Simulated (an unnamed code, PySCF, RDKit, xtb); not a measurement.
# C4H11FSi: a search for the lowest isomer, part 2 of 3

Given the formula C4H11FSi and nothing else, which arrangement of the atoms is the most stable in the gas at 298.15 K, and what are its properties?

xtb, the unnamed code and PySCF; isolated molecules. The steps go on from the part before.

## 6. Ranking at B3LYP/6-31G*

```tsv
label	spin	r2SCAN-D4/def2-SVP (kcal/mol)	B3LYP/6-31G*, relaxed (kcal/mol)	time
c445b	singlet	0.0	0.0	33 s
c021a	singlet	0.3	0.3	23 s
c510a	singlet	11.8	11.0	36 s
c510b	singlet	12.3	12.1	40 s
c136b	singlet	12.6	12.3	37 s
c136a	singlet	12.5	12.4	33 s
```

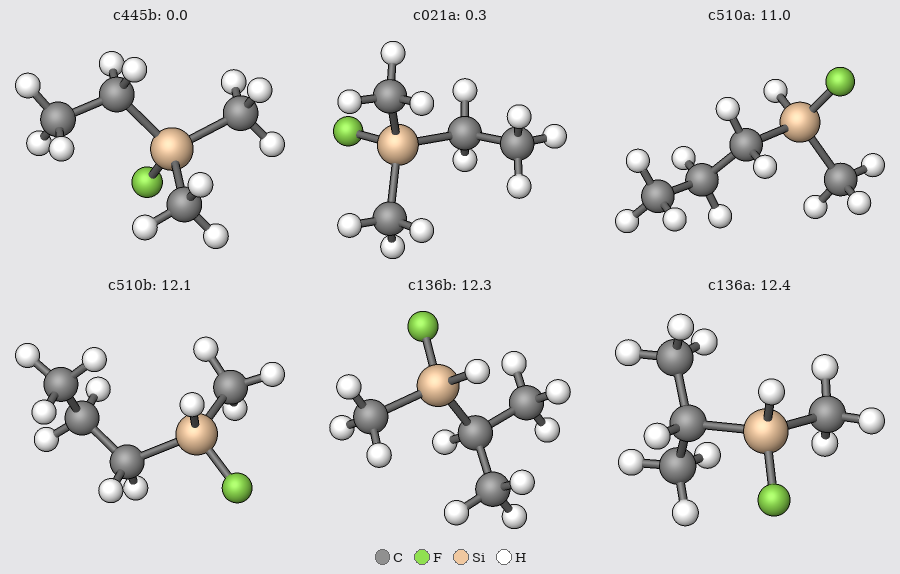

The relaxed structures, with energies at B3LYP/6-31G* in kcal/mol.

## 7. Are they minima? Harmonic frequencies

The lowest few in one piece go on as finalists (c510b, c136b, c136a drop out). Harmonic vibrations at B3LYP/6-31G* test each finalist and give the zero-point energy and the thermal terms. The first, c445b:

The input, input.yaml:

```yaml
basis:
  gaussian:
    orbitals: 6-31G_st_-spherical.json
crystal:
  periodic: [false, false, false]
  atoms:
    - {symbol: C, position_ang: [-1.669487, 1.158857, -0.879591]}
    - {symbol: C, position_ang: [1.425308, 1.075417, -1.304238]}
    - {symbol: C, position_ang: [-1.943338, -0.061033, -1.778552]}
    - {symbol: C, position_ang: [0.067667, 3.631137, -0.182646]}
    - {symbol: F, position_ang: [-0.310800, 2.707085, -2.839908]}
    - {symbol: Si, position_ang: [-0.122068, 2.143732, -1.317032]}
    - {symbol: H, position_ang: [-2.527994, 1.844839, -0.911297]}
    - {symbol: H, position_ang: [-1.585868, 0.839455, 0.170135]}
    - {symbol: H, position_ang: [1.603530, 0.650313, -0.308434]}
    - {symbol: H, position_ang: [2.310471, 1.661327, -1.578123]}
    - {symbol: H, position_ang: [1.346576, 0.242659, -2.012299]}
    - {symbol: H, position_ang: [-2.059277, 0.236416, -2.826836]}
    - {symbol: H, position_ang: [-2.859866, -0.583680, -1.479776]}
    - {symbol: H, position_ang: [-1.122554, -0.786414, -1.731523]}
    - {symbol: H, position_ang: [0.936289, 4.237926, -0.463894]}
    - {symbol: H, position_ang: [-0.817234, 4.277027, -0.221580]}
    - {symbol: H, position_ang: [0.205093, 3.317605, 0.859843]}
total_charge: 0
phonons: {}
scf:
  lower_state_search: off
hamiltonian:
  xc: {name: B3LYP}
```

The basis set 6-31G* is read from a file made from the Basis Set Exchange's data (not shown).

Run with:

```sh
dft run input.yaml --threads 2 --pin off --max-ram 4350MiB --events-out events.jsonl --progress --plain --runs-dir runs
```

The log of the run, cut to the lines that bear on the results:

```text
Warning: RAYON_NUM_THREADS=2 ignored (pool sized by the plan → 2); use --threads N
Functional definition: B3LYP
  name "B3LYP"
[...]
1346 factors; integrals over basis functions are off by at most 4.1e-4 eV
[...]
mean field -14924.93647577 eV, -548.4812989994 hartree, gradient 5.2e-6 eV, S^2 0.000000; 0 other end points of the search recorded, 0 dependent functions left out
[...]
Atom 14 at     0.936289     4.237926    -0.463894 Å, force    -0.000086     0.000433     0.000047 eV/Å
Atom 15 at    -0.817234     4.277027    -0.221580 Å, force    -0.000597     0.000250    -0.000116 eV/Å
Atom 16 at     0.205093     3.317605     0.859843 Å, force    -0.000018    -0.000489    -0.000528 eV/Å
Dipole moment:     0.037433    -0.127090     0.349054 e Å
[...]
Checks for a lower state left out: stability, starts, cluster_reference, orbital_swaps, neighbouring_geometries, increment
```

Wall time 5.2 min (2 threads of Arm Neoverse V1, shared host); peak memory 0.24 GiB.

## 8. Thermal terms of the finalists

At 298.15 K and 1 atm, ideal gas, rigid rotor and harmonic oscillator:

```tsv
label	SMILES	spin	point group	lowest mode (cm⁻¹)	zero-point (kcal/mol)	G − E (kcal/mol)
c445b	CC[Si](C)(C)F	singlet	C1	57	90.0	68.2
c021a	CC[Si](C)(C)F	singlet	Cs	56	90.0	68.6
c510a	CCC[Si@H](C)F	singlet	C1	54	90.0	68.2
```

Chiral structures get −RT ln 2 for their mirror image.

## 9. Last filter: a higher level

Each finalist gets a single point at CCSD(T)/def2-SVP + MP2/def2-TZVPP - MP2/def2-SVP.

c445b, CCSD(T)/def2-SVP:

input.yaml, as its differences from that of step 7:

```diff
@@ -1,4 +1 @@
-basis:
-  gaussian:
-    orbitals: 6-31G_st_-spherical.json
 crystal:
@@ -23,7 +20,7 @@
     - {symbol: H, position_ang: [0.205093, 3.317605, 0.859843]}
-total_charge: 0
-phonons: {}
-scf:
-  lower_state_search: off
-hamiltonian:
-  xc: {name: B3LYP}
+basis:
+  gaussian:
+    orbitals: def2-SVP
+correlation:
+  method: ccsd_t
+  frozen_orbitals: {C: 1, Si: 5, H: 0, F: 1}
```

Run with:

```sh
dft run input.yaml --threads 2 --pin off --max-ram 4350MiB --events-out events.jsonl --progress --plain --runs-dir runs
```

The log of the run, cut to the lines that bear on the results:

```text
Warning: RAYON_NUM_THREADS=2 ignored (pool sized by the plan → 2); use --threads N
Functional definition: HF
  name "HF"
[...]
1452 factors; integrals over basis functions are off by at most 1.5e-3 eV
[...]
mean field -14859.13154831 eV, -546.0630125192 hartree, gradient 1.1e-6 eV, S^2 0.000000; 0 other end points of the search recorded, 0 dependent functions left out
10 core orbitals not correlated: weight in the atoms' cores, before any rotation towards them, 1.000 or more for the frozen orbitals, at most 0.000 for the correlated occupied ones
reference -14859.13154831 eV, -546.0630125192 hartree; 19, 19 occupied and 114, 114 virtual orbitals, 1452 factors
second order -23.48872865 eV of doubles, -0.00000000 eV of singles
cycle   1  -24.76164167 eV  change    -1.3e0 eV  update   9.9e-2
[...]
cycle   8  -25.45831683 eV  change   -3.8e-6 eV  update   1.7e-5
perturbative correction -0.64963057 eV, -0.0238734830 hartree
Total energy: -14885.23949571 eV, -547.0224618895 hartree
```

Run time: 48 s. Hardware: 2 threads of Arm Neoverse V1, shared host; peak memory 1.2 GiB.

## 10. c445b at MP2/def2-TZVPP

The input, input.yaml:

```yaml
crystal:
  periodic: [false, false, false]
  atoms:
    - symbol: C
      position_ang: [-1.669487, 1.158857, -0.879591]
    - symbol: C
      position_ang: [1.425308, 1.075417, -1.304238]
    - symbol: C
      position_ang: [-1.943338, -0.061033, -1.778552]
    - symbol: C
      position_ang: [0.067667, 3.631137, -0.182646]
    - symbol: F
      position_ang: [-0.310800, 2.707085, -2.839908]
    - symbol: Si
      position_ang: [-0.122068, 2.143732, -1.317032]
    - symbol: H
      position_ang: [-2.527994, 1.844839, -0.911297]
    - symbol: H
      position_ang: [-1.585868, 0.839455, 0.170135]
    - symbol: H
      position_ang: [1.603530, 0.650313, -0.308434]
    - symbol: H
      position_ang: [2.310471, 1.661327, -1.578123]
    - symbol: H
      position_ang: [1.346576, 0.242659, -2.012299]
    - symbol: H
      position_ang: [-2.059277, 0.236416, -2.826836]
    - symbol: H
      position_ang: [-2.859866, -0.583680, -1.479776]
    - symbol: H
      position_ang: [-1.122554, -0.786414, -1.731523]
    - symbol: H
      position_ang: [0.936289, 4.237926, -0.463894]
    - symbol: H
      position_ang: [-0.817234, 4.277027, -0.221580]
    - symbol: H
      position_ang: [0.205093, 3.317605, 0.859843]
basis:
  gaussian: {orbitals: def2-TZVPP}
correlation: {method: mp2, frozen_orbitals: {C: 1, Si: 5, H: 0, F: 1}}
```

Run with:

```sh
dft run input.yaml --threads 2 --pin off --max-ram 4350MiB --events-out events.jsonl --progress --plain --runs-dir runs
```

The log of the run, cut to the lines that bear on the results:

```text
Warning: RAYON_NUM_THREADS=2 ignored (pool sized by the plan → 2); use --threads N
[... 2 set-up lines as earlier in the session ...]
[...]
2025 factors; integrals over basis functions are off by at most 1.0e-3 eV
[...]
mean field -14870.26973555 eV, -546.4723333508 hartree, gradient 6.7e-6 eV, S^2 0.000000; 0 other end points of the search recorded, 0 dependent functions left out
10 core orbitals not correlated: weight in the atoms' cores, before any rotation towards them, 1.000 or more for the frozen orbitals, at most 0.000 for the correlated occupied ones
reference -14870.26973555 eV, -546.4723333508 hartree; 19, 19 occupied and 322, 322 virtual orbitals, 2025 factors
second order -29.50323695 eV of doubles, -0.00000000 eV of singles
Total energy: -14899.77297250 eV, -547.5565573105 hartree
```

Wall time 15 s (2 threads of Arm Neoverse V1, shared host); peak memory 1.2 GiB.

## 11. c021a at CCSD(T)/def2-SVP

The input, input.yaml:

```yaml
crystal:
  periodic: [false, false, false]
  atoms:
    - symbol: C
      position_ang: [-2.593916, -0.495607, -1.286228]
    - symbol: C
      position_ang: [-1.239261, -1.092002, -1.714621]
    - symbol: C
      position_ang: [0.560031, 1.088997, -0.395282]
    - symbol: C
      position_ang: [-0.103413, -1.515260, 1.160354]
    - symbol: F
      position_ang: [1.511849, -1.467387, -1.169843]
    - symbol: Si
      position_ang: [0.189981, -0.749729, -0.532103]
    - symbol: H
      position_ang: [-2.545129, 0.596399, -1.198181]
    - symbol: H
      position_ang: [-2.920168, -0.889306, -0.316102]
    - symbol: H
      position_ang: [-3.381743, -0.727927, -2.012525]
    - symbol: H
      position_ang: [-0.962183, -0.709306, -2.707034]
    - symbol: H
      position_ang: [-1.333424, -2.180762, -1.832259]
    - symbol: H
      position_ang: [-0.287540, 1.635656, 0.036350]
    - symbol: H
      position_ang: [0.772485, 1.526180, -1.377992]
    - symbol: H
      position_ang: [1.431028, 1.270261, 0.245329]
    - symbol: H
      position_ang: [-0.975151, -1.068828, 1.654606]
    - symbol: H
      position_ang: [-0.280578, -2.594472, 1.083615]
    - symbol: H
      position_ang: [0.761576, -1.365520, 1.817052]
basis:
  gaussian: {orbitals: def2-SVP}
total_charge: 0
correlation: {method: ccsd_t, frozen_orbitals: {C: 1, Si: 5, H: 0, F: 1}}
```

Run with:

```sh
dft run input.yaml --threads 2 --pin off --max-ram 4350MiB --events-out events.jsonl --progress --plain --runs-dir runs
```

The log of the run, cut to the lines that bear on the results:

```text
Warning: RAYON_NUM_THREADS=2 ignored (pool sized by the plan → 2); use --threads N
[... 2 set-up lines as earlier in the session ...]
[...]
1454 factors; integrals over basis functions are off by at most 1.3e-3 eV
[...]
mean field -14859.11714319 eV, -546.0624831408 hartree, gradient 1.4e-6 eV, S^2 0.000000; 0 other end points of the search recorded, 0 dependent functions left out
10 core orbitals not correlated: weight in the atoms' cores, before any rotation towards them, 1.000 or more for the frozen orbitals, at most 0.000 for the correlated occupied ones
reference -14859.11714319 eV, -546.0624831408 hartree; 19, 19 occupied and 114, 114 virtual orbitals, 1454 factors
second order -23.49369490 eV of doubles, -0.00000000 eV of singles
cycle   1  -24.76600773 eV  change    -1.3e0 eV  update   9.9e-2
[...]
cycle   8  -25.46204240 eV  change   -3.6e-6 eV  update   1.7e-5
perturbative correction -0.64981053 eV, -0.0238800964 hartree
Total energy: -14885.22899611 eV, -547.0220760366 hartree
```

It took 49 s on 2 threads of Arm Neoverse V1, shared host; peak memory 1.2 GiB.

## 12. Putting it together

Energies in kcal/mol from c445b; G adds the thermal terms to the CCSD(T)/def2-SVP + MP2/def2-TZVPP - MP2/def2-SVP energy. The columns left of the relaxed level are at the tight-binding geometries.

```tsv
label	SMILES	spin	GFN2-xTB	HF/STO-3G	r2SCAN-D4/def2-SVP	B3LYP/6-31G*	HF/def2-SVP	MP2/def2-SVP	CCSD(T)/def2-SVP + MP2/def2-TZVPP - MP2/def2-SVP	G	share at equilibrium	T1
c445b	CC[Si](C)(C)F	singlet	0.0	0.0	0.0	0.0	0.0	0.0	0.0	0.0	68.3 %	0.009
c021a	CC[Si](C)(C)F	singlet	-0.3	0.1	0.3	0.3	0.3	0.2	0.1	0.5	31.7 %	0.009
c510a	CCC[Si@H](C)F	singlet	-7.7	11.6	11.8	11.0	9.4	9.6	11.1	11.1	< 0.1 %	0.009
```

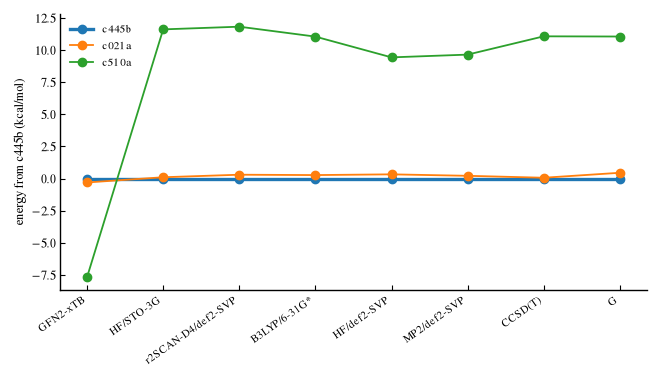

The finalists at each level, measured from c445b.

Lowest found: c445b, `CC[Si](C)(C)F`, a singlet of point group C1. Bond lengths: C1–C3 1.540 Å, C1–Si6 1.886 Å, C2–Si6 1.880 Å, C4–Si6 1.880 Å, F5–Si6 1.635 Å, C1–H7 1.099 Å, C1–H8 1.100 Å, C2–H9 1.097 Å, C2–H10 1.096 Å, C2–H11 1.096 Å, C3–H12 1.096 Å, C3–H13 1.097 Å, C3–H14 1.096 Å, C4–H15 1.096 Å, C4–H16 1.096 Å, C4–H17 1.097 Å. Some angles: C3–C1–Si6 115.1°, C1–Si6–C2 112.1°, C1–Si6–C4 110.9°, C1–Si6–F5 107.5°, C2–Si6–C4 111.2°, C2–Si6–F5 107.3°, C4–Si6–F5 107.5°, C1–C3–H12 111.2°, C1–C3–H13 111.5°, C1–C3–H14 111.5°.

```xyz
17

C    -1.6695    1.1589   -0.8796
C     1.4253    1.0754   -1.3042
C    -1.9433   -0.0610   -1.7786
C     0.0677    3.6311   -0.1826
F    -0.3108    2.7071   -2.8399
Si   -0.1221    2.1437   -1.3170
H    -2.5280    1.8448   -0.9113
H    -1.5859    0.8395    0.1701
H     1.6035    0.6503   -0.3084
H     2.3105    1.6613   -1.5781
H     1.3466    0.2427   -2.0123
H    -2.0593    0.2364   -2.8268
H    -2.8599   -0.5837   -1.4798
H    -1.1226   -0.7864   -1.7315
H     0.9363    4.2379   -0.4639
H    -0.8172    4.2770   -0.2216
H     0.2051    3.3176    0.8598
```

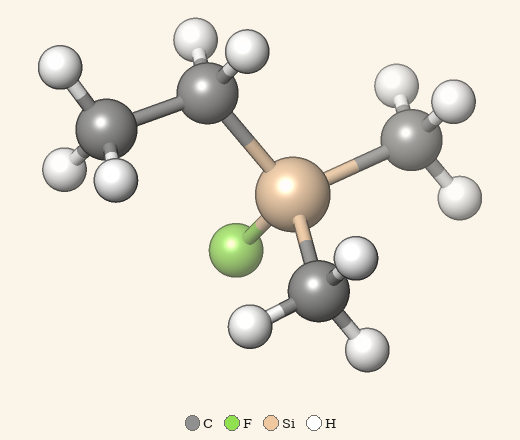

The lowest structure found, seen from a chosen angle (carbon grey, fluorine green, silicon light orange, hydrogen white).

## 13. Density, orbitals and dipole (PBE0/def2-SVPD)

The input, input.yaml:

```yaml
basis:
  gaussian:
    orbitals: def2-SVPD
crystal:
  periodic: [false, false, false]
  atoms:
    - symbol: C
      position_ang: [-1.669487, 1.158857, -0.879591]
    - symbol: C
      position_ang: [1.425308, 1.075417, -1.304238]
    - symbol: C
      position_ang: [-1.943338, -0.061033, -1.778552]
    - symbol: C
      position_ang: [0.067667, 3.631137, -0.182646]
    - symbol: F
      position_ang: [-0.310800, 2.707085, -2.839908]
    - symbol: Si
      position_ang: [-0.122068, 2.143732, -1.317032]
    - symbol: H
      position_ang: [-2.527994, 1.844839, -0.911297]
    - symbol: H
      position_ang: [-1.585868, 0.839455, 0.170135]
    - symbol: H
      position_ang: [1.603530, 0.650313, -0.308434]
    - symbol: H
      position_ang: [2.310471, 1.661327, -1.578123]
    - symbol: H
      position_ang: [1.346576, 0.242659, -2.012299]
    - symbol: H
      position_ang: [-2.059277, 0.236416, -2.826836]
    - symbol: H
      position_ang: [-2.859866, -0.583680, -1.479776]
    - symbol: H
      position_ang: [-1.122554, -0.786414, -1.731523]
    - symbol: H
      position_ang: [0.936289, 4.237926, -0.463894]
    - symbol: H
      position_ang: [-0.817234, 4.277027, -0.221580]
    - symbol: H
      position_ang: [0.205093, 3.317605, 0.859843]
magnetization:
  spin_polarized: false
  initial_magnetization: 0
hamiltonian:
  xc: pbe0
output: {forces: true, orbitals: {seedname: orbitals}}
```

Run with:

```sh
dft run input.yaml --threads 2 --pin off --max-ram 4350MiB --events-out events.jsonl --progress --plain --runs-dir runs
```

The log of the run, cut to the lines that bear on the results:

```text
Warning: RAYON_NUM_THREADS=2 ignored (pool sized by the plan → 2); use --threads N
Functional definition: PBE0
  name "PBE0"
[...]
1810 factors; their error is unknown
[...]
mean field -14906.41721563 eV, -547.8007287419 hartree, gradient 2.2e-5 eV, S^2 0.000000; 0 other end points of the search recorded, 0 dependent functions left out
[...]
reference -14906.41725711 eV, -547.8007302663 hartree; 29, 29 occupied and 186, 186 virtual orbitals, 1810 factors
[...]
Atom 12 at    -2.859866    -0.583680    -1.479776 Å, force    -0.075965    -0.032615     0.038636 eV/Å
Atom 13 at    -1.122554    -0.786414    -1.731523 Å, force     0.081212    -0.077916     0.007283 eV/Å
Atom 14 at     0.936289     4.237926    -0.463894 Å, force     0.106518     0.057648    -0.051985 eV/Å
Atom 15 at    -0.817234     4.277027    -0.221580 Å, force    -0.117510     0.066079    -0.020588 eV/Å
Atom 16 at     0.205093     3.317605     0.859843 Å, force     0.012004    -0.078758     0.095791 eV/Å
Dipole moment:     0.033074    -0.147070     0.381372 e Å
```

It took 11 s on 2 threads of Arm Neoverse V1, shared host; peak memory 0.69 GiB.

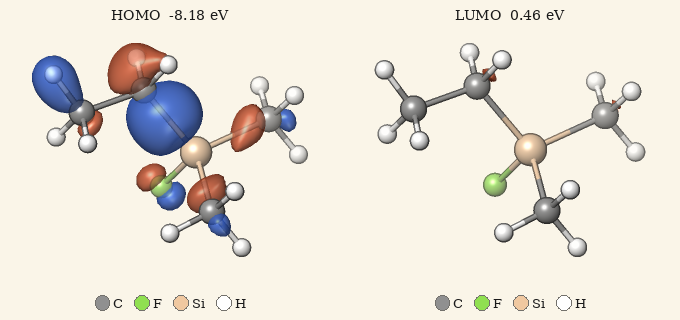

Frontier orbitals of this run, surfaces at ±0.2 Å^-3/2.

(Part 2 of 3 ends here.)
